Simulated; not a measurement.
**Geometry relaxation of TlIO3 (part 1 of 3)**

- system: TlIO3 (10 atoms in the cell)
- method: DFT, PBEsol, plane waves, PAW, no spin polarisation

The structure was built on a prototype by a generator; it need not be a known phase.

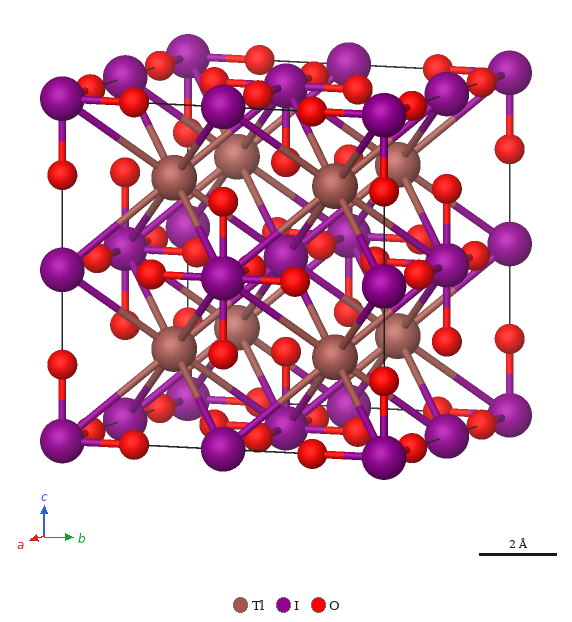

Fig. 1: The starting structure (ball-and-stick view of the cell 4 times as large as that of the calculation, set on its symmetry axes, seen slightly off an axis).

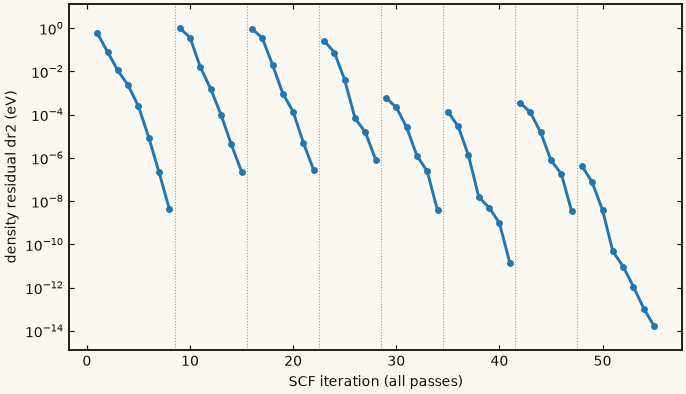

Fig. 2: Convergence of the self-consistent field: density residual dr2 against the SCF iteration. The dotted lines part the SCF passes of the relaxation: geometry steps, rejected trials and re-solves on a re-selected basis. The 8 passes take 6 to 8 iterations each, 55 in all.

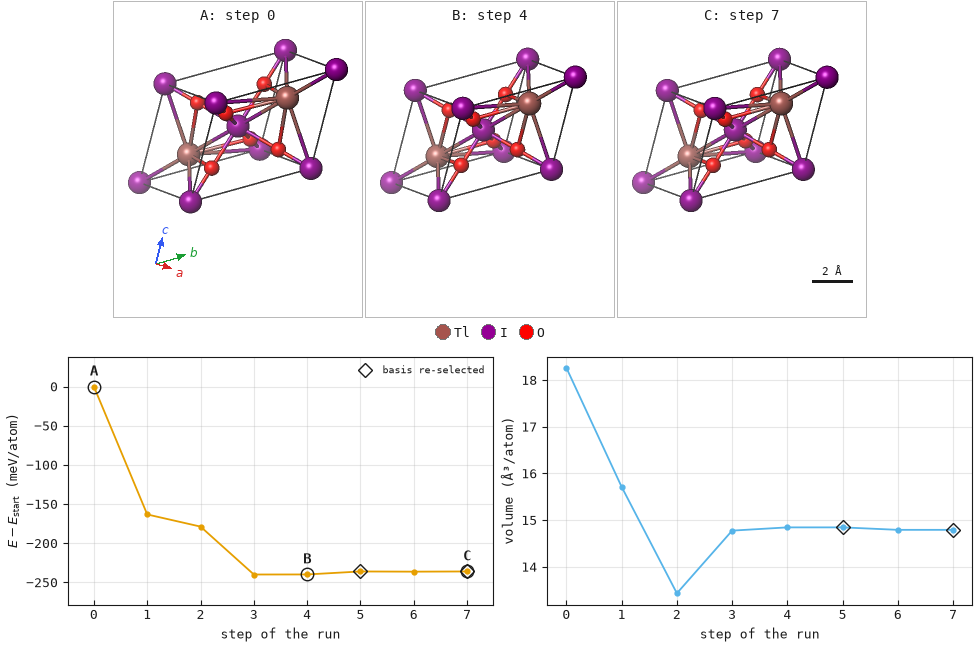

Fig. 3: Frames of the relaxation (ball-and-stick view of the cell of the calculation, seen slightly off an axis) above the curves, on which the letters mark them (the first geometry is step 0 here and step 1 in the log).

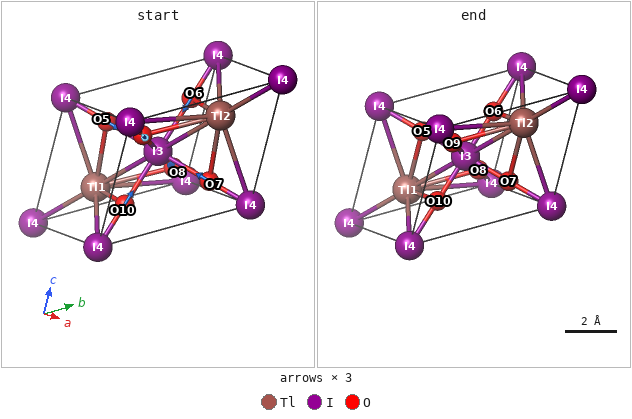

Fig. 4: Before (left) and after (right) the relaxation, at one scale (ball-and-stick view of the cell of the calculation, seen slightly off an axis). The blue arrows give the displacements (without the part carried along by the change of the cell), magnified 3 times. After 5 geometry steps the energy has fallen by 236 meV per atom. Largest force component: 0.39 eV/Å at the start, 0.00067 eV/Å at the end. Pressure: −10.48 GPa at the start and 0.00 GPa at the end. 1 further SCF at an unchanged geometry re-selected the plane-wave basis for the new cell. The largest moves relative to the cell, 0.23 Å, are those of O5, O6, O7, O8, O9 and O10. I and Tl stay in place. Cell: a = b = c 6.368 → 5.936 Å (−6.8 %). Volume −19.0 %. Among the contacts that change: I3–O10 2.495 → 2.099 Å, Tl1–I3 3.900 → 3.635 Å, Tl1–O10 3.194 → 2.968 Å, I4–O10 2.008 → 2.099 Å. Among the angles that change: Tl1–O7–Tl1 171.3° → 180.0°, Tl1–O7–I3 85.6° → 90.0°, Tl1–O7–I4 94.4° → 90.0°. The space group (tolerance 0.01 Å) goes from Fm-3m (No. 225) to Pm-3m (No. 221). The energy change given includes the shifts at the re-selections in mid-walk, which come without any move. A last SCF at the same geometry on a re-selected plane-wave basis shifts the energy by +0.3 meV per atom. (Atoms are counted from 1 in the order of the input.)

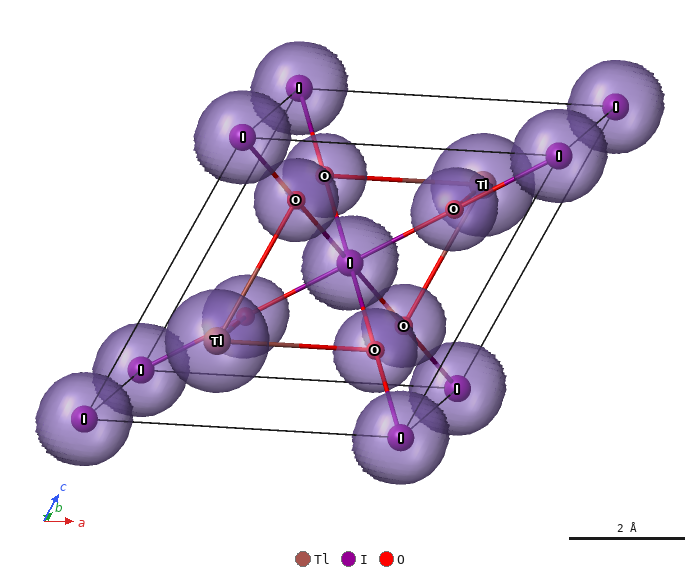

Fig. 5: Isosurface of the valence electron density at 1 e/Å³ (purple), seen at an oblique angle. Sticks mark near contacts. The outline is the calculation cell. At this value the density breaks into separate islands; it holds about 65 % of the electrons treated as valence (semicore included). It is pinched off along the I–O (2.10 Å) and Tl–O (2.97 Å) contacts. On the grid the lowest density along these lines, outside the cores, is 0.74 e/Å³ (I–O, 2.10 Å) and 0.12 e/Å³ (Tl–O, 2.97 Å). The plotted fields are those of the smooth pseudo-waves, so they aren't physical inside the PAW spheres.

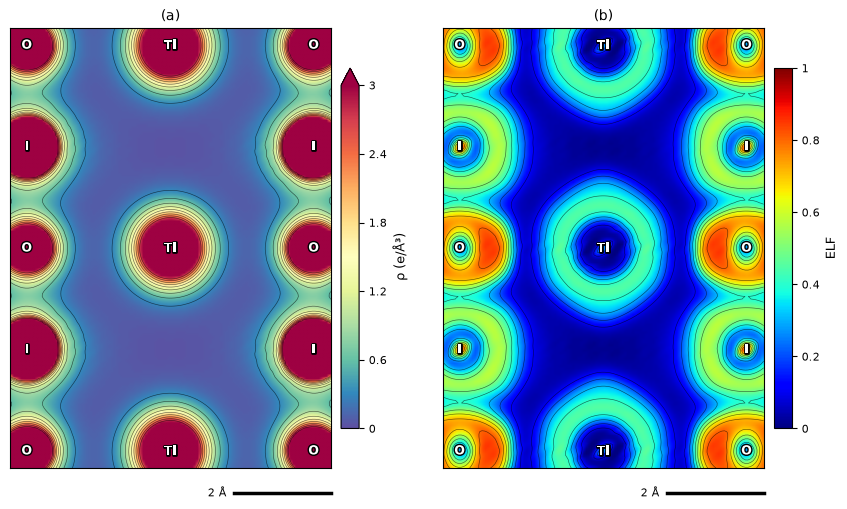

Fig. 6: (a) valence pseudo-density; (b) ELF on the (11̄0) plane of the calculation cell. Atoms in the plane: Tl, I and O. I–O (2.10 Å): the density is about 0.75 e/Å³ at the midpoint; the ELF peaks at about 0.75 between the atoms. Away from the nuclei the density in this plane falls to 0.03 e/Å³ at its lowest.

These pictures come from the run below.

**Input**
```yaml
crystal:
  lattice:
    - [0.0, 4.50320687, 4.50320687]
    - [4.50320687, 0.0, 4.50320687]
    - [4.50320687, 4.50320687, 0.0]
  atoms:
    - { symbol: Tl, position: [0.25, 0.25, 0.25] }
    - { symbol: Tl, position: [0.75, 0.75, 0.75] }
    - { symbol: I, position: [0.5, 0.5, 0.5] }
    - { symbol: I, position: [0.0, 0.0, 0.0] }
    - { symbol: O, position: [0.22295747, 0.22295747, 0.77704253] }
    - { symbol: O, position: [0.22295747, 0.77704253, 0.77704253] }
    - { symbol: O, position: [0.77704253, 0.77704253, 0.22295747] }
    - { symbol: O, position: [0.22295747, 0.77704253, 0.22295747] }
    - { symbol: O, position: [0.77704253, 0.22295747, 0.77704253] }
    - { symbol: O, position: [0.77704253, 0.22295747, 0.22295747] }
kpoints:
  mp_grid: { grid: [4, 4, 4] }
hamiltonian:
  xc: pbesol
scf:
  occupations: { method: fermi_dirac, width: 0.03 }
relax:
  f_tol: 0.01
  cell: {}
  max_steps: 120
output:
  write_density: true
  write_potential: true
  elf: true
  volumetric_format: npy
```

Run as:
```bash
dft run input.yaml --threads 4 --pin off --max-ram 4608MiB --backend cpu --events-out ev --progress --plain --runs-dir out
```

**Output**
```
Engine: dft, aarch64-unknown-linux-gnu
Pseudopotentials: kind: paw
Pseudopotential: Tl, paw, valence charge 13, recommended cutoff 420 eV (normal), Tl.paw
Pseudopotential: I, paw, valence charge 17, recommended cutoff 420 eV (normal), I.paw
Pseudopotential: O, paw, valence charge 6, recommended cutoff 420 eV (normal), O.paw
Functional definition: PBEsol
  exchange = pbesol_x
  correlation = pbesol_c
Crystal: 10 atoms, lattice volume = 182.640 Å³
Basis set: ecut = 420 eV, 3527 PW (Γ), exchange–correlation on 90×90×90 points (8 copies of the dense FFT grid, shifted against one another)
Bands: 58, of which v1, the nominal top of the filled ones, is band 48 counted from 1 (47 counted from 0)
Symmetry: 48 space group operations
Space group: Fm-3m (ITA 225), of the structure as read, at distance tolerance 5.7e-5 Å
k-points: 8 of 64
Non-local potential: Tl, projectors of the file, l = 0: 2, l = 1: 2, l = 2: 2, l = 3: 1
Non-local potential: I, projectors of the file, l = 0: 2, l = 1: 2, l = 2: 2, l = 3: 2
Non-local potential: O, projectors of the file, l = 0: 2, l = 1: 2, l = 2: 1
PAW form: soft (Blöchl's): semilocal exchange-correlation on the pseudo side does not see the compensation charge
PAW frozen core: Tl, regenerated for the run's functional, and the local potential with it (the file was generated under x = pbe(κ = 0.804, μ = 0.2195149727645171), c = pbe(β = 0.06672455060314922))
PAW frozen core: I, regenerated for the run's functional, and the local potential with it (the file was generated under x = pbe(κ = 0.804, μ = 0.2195149727645171), c = pbe(β = 0.06672455060314922))
PAW frozen core: O, regenerated for the run's functional, and the local potential with it (the file was generated under x = pbe(κ = 0.804, μ = 0.2195149727645171), c = pbe(β = 0.06672455060314922))
PAW one-centre angular grid: Tl, 590 points (default); XC on 64 Gauss nodes
PAW one-centre angular grid: I, 590 points (default); XC on 64 Gauss nodes
PAW one-centre angular grid: O, 110 points (default); XC on 64 Gauss nodes
Initial density: superposition of atomic densities (neutral atoms: chi_scale 0, normalization atom), corrected by the library's trained network
Initial wavefunctions: pseudopotential atomic-orbital guess
Functional: x = pbesol(κ = 0.804, μ = 0.12345679012345678), c = pbesol(β = 0.046)
SCF iter   1: F=—  HF=-40807.207936 eV  |F-HF|=—  |Δ(HF+E_count)|=         —  Δρ=1.89e-2  dr2=6.01e-1  ethr=1.77e-3  ⟨swp⟩=6.8  Hψ=2197  notcnv=0  defer=3
preconditioner: auto → LDOS  [metal: Δε(μ)=0.017 eV  Ē_g=11.363 eV  σ=0.030 eV  W_gap=0.14  n_scr=58 (ndim 8)  ℏωp=24.0 eV  f_vac=0.032  D(μ)=4.93/eV (n_scr^D=26)  β→1.0]
SCF iter   2: F=—  HF=-40807.101783 eV  |F-HF|=—  |Δ(HF+E_count)|=   1.06e-1  Δρ=7.93e-3  dr2=8.12e-2  ethr=6.26e-4  ⟨swp⟩=3.1  Hψ=937  notcnv=0  defer=28
SCF iter   3: F=—  HF=-40807.076632 eV  |F-HF|=—  |Δ(HF+E_count)|=   2.52e-2  Δρ=1.98e-3  dr2=1.11e-2  ethr=8.46e-5  ⟨swp⟩=3.4  Hψ=817  notcnv=0  defer=28
SCF iter   4: F=—  HF=-40807.074839 eV  |F-HF|=—  |Δ(HF+E_count)|=   1.79e-3  Δρ=8.41e-4  dr2=2.28e-3  ethr=1.16e-5  ⟨swp⟩=2.2  Hψ=797  notcnv=0  defer=27
SCF iter   5: F=—  HF=-40807.074395 eV  |F-HF|=—  |Δ(HF+E_count)|=   4.44e-4  Δρ=2.39e-4  dr2=2.47e-4  ethr=2.37e-6  ⟨swp⟩=2.0  Hψ=558  notcnv=0  defer=27
SCF iter   6: F=—  HF=-40807.074357 eV  |F-HF|=—  |Δ(HF+E_count)|=   3.76e-5  Δρ=6.16e-5  dr2=8.81e-6  ethr=2.57e-7  ⟨swp⟩=2.0  Hψ=605  notcnv=0  defer=27
SCF iter   7: F=—  HF=-40807.074450 eV  |F-HF|=—  |Δ(HF+E_count)|=   9.33e-5  Δρ=1.08e-5  dr2=2.16e-7  ethr=9.18e-9  ⟨swp⟩=2.2  Hψ=746  notcnv=0  defer=27
SCF iter   8: F=-40807.074450 eV  HF=-40807.074450 eV  |F-HF|=5.30e-9  |Δ(HF+E_count)|=   8.04e-8  Δρ=2.09e-6  dr2=4.27e-9  ethr=1.04e-10  ⟨swp⟩=8.9  Hψ=2988  notcnv=0
SCF 1 converged in 8 iterations: F = -40807.074450 eV  dr2 = 4.27e-9
  greatest PAW one-centre occupation: 1.000 electrons in one spin orbital (limit 2), on the I atom at site 3 (counted from 0), in its partial waves of l = 2
relax step   1: F+E_penalty+E_count = -40807.07445047 eV  Δ(F+E_penalty+E_count) = +0.000e0 eV  max|allowed force component| = 3.909e-1 eV/Å  Δτ_max = 0.0000 Å  P = -10.477 GPa  Ω = 182.640 Å³  (8 SCF iters, dr2 threshold 1.00e-7 eV, accepted)
Crystal: 10 atoms, lattice volume = 157.142 Å³
Basis set: ecut = 420 eV, 3119 PW (Γ), exchange–correlation on 90×90×90 points (8 copies of the dense FFT grid, shifted against one another)
Initial density: handed on by an earlier stage of this run
Initial wavefunctions: those handed on with the density
iter 1 solved again at ethr=1.08e-3 eV; its pass at ethr=3.10e-3 eV (dr2=1.04e0 eV) is discarded
SCF iter   1: F=—  HF=-40808.973622 eV  |F-HF|=—  |Δ(HF+E_count)|=         —  Δρ=2.37e-2  dr2=1.02e0  ethr=1.08e-3  ⟨swp⟩=1.6  Hψ=2159  notcnv=0
preconditioner: auto → Resta (q_TF=auto, 2.513 Å⁻¹)  ε∞=5.4  [insulator: Δε(μ)=0.101 eV  Ē_g=12.287 eV  σ=0.030 eV  W_gap=0.69  n_scr=50 (ndim 8)  ℏωp=25.8 eV  f_vac=0.004  D(μ)=2.48/eV (n_scr^D=14)  ε∞_Penn≈5.4]
SCF iter   2: F=—  HF=-40808.813303 eV  |F-HF|=—  |Δ(HF+E_count)|=   1.60e-1  Δρ=1.28e-2  dr2=3.70e-1  ethr=1.06e-3  ⟨swp⟩=2.4  Hψ=546  notcnv=0
preconditioner: auto → Kerker (q_TF=auto, 2.513 Å⁻¹)  [metal: Δε(μ)=0.053 eV  Ē_g=12.226 eV  σ=0.030 eV  W_gap=0.41  n_scr=50 (ndim 8)  ℏωp=25.8 eV  f_vac=0.006  D(μ)=3.74/eV (n_scr^D=26)]
SCF iter   3: F=—  HF=-40808.712252 eV  |F-HF|=—  |Δ(HF+E_count)|=   1.01e-1  Δρ=1.84e-3  dr2=1.59e-2  ethr=3.86e-4  ⟨swp⟩=3.4  Hψ=751  notcnv=0  defer=7
SCF iter   4: F=—  HF=-40808.706988 eV  |F-HF|=—  |Δ(HF+E_count)|=   5.26e-3  Δρ=6.78e-4  dr2=1.59e-3  ethr=1.65e-5  ⟨swp⟩=2.2  Hψ=824  notcnv=0  defer=26
SCF iter   5: F=—  HF=-40808.706532 eV  |F-HF|=—  |Δ(HF+E_count)|=   4.55e-4  Δρ=1.94e-4  dr2=1.01e-4  ethr=1.66e-6  ⟨swp⟩=2.0  Hψ=597  notcnv=0  defer=26
SCF iter   6: F=—  HF=-40808.706616 eV  |F-HF|=—  |Δ(HF+E_count)|=   8.39e-5  Δρ=5.27e-5  dr2=4.25e-6  ethr=1.05e-7  ⟨swp⟩=2.0  Hψ=817  notcnv=0  defer=26
SCF iter   7: F=-40808.706618 eV  HF=-40808.706618 eV  |F-HF|=1.08e-7  |Δ(HF+E_count)|=   1.82e-6  Δρ=1.25e-5  dr2=2.33e-7  ethr=1.04e-9  ⟨swp⟩=9.8  Hψ=3744  notcnv=0
SCF 2 converged in 7 iterations: F = -40808.706618 eV  dr2 = 2.33e-7
relax step   2: F+E_penalty+E_count = -40808.70661823 eV  Δ(F+E_penalty+E_count) = -1.632e0 eV  max|allowed force component| = 1.113e0 eV/Å  Δτ_max = 0.0805 Å  P = -3.011 GPa  Ω = 157.142 Å³  energy of the carried Pulay correction = +7.293e-2 eV  (7 SCF iters, dr2 threshold 1.00e-6 eV, accepted)
Crystal: 10 atoms, lattice volume = 134.338 Å³
Basis set: ecut = 420 eV, 2685 PW (Γ), exchange–correlation on 90×90×90 points (8 copies of the dense FFT grid, shifted against one another)
iter 1 solved again at ethr=9.97e-4 eV; its pass at ethr=3.10e-3 eV (dr2=9.57e-1 eV) is discarded
```

Timing: the PBEsol relaxation behind this (10 atoms in its input) took 14 s of wall time on 4 threads of Arm Neoverse V1, with a peak memory of 0.63 GiB. The host was shared, and the program was a development build.
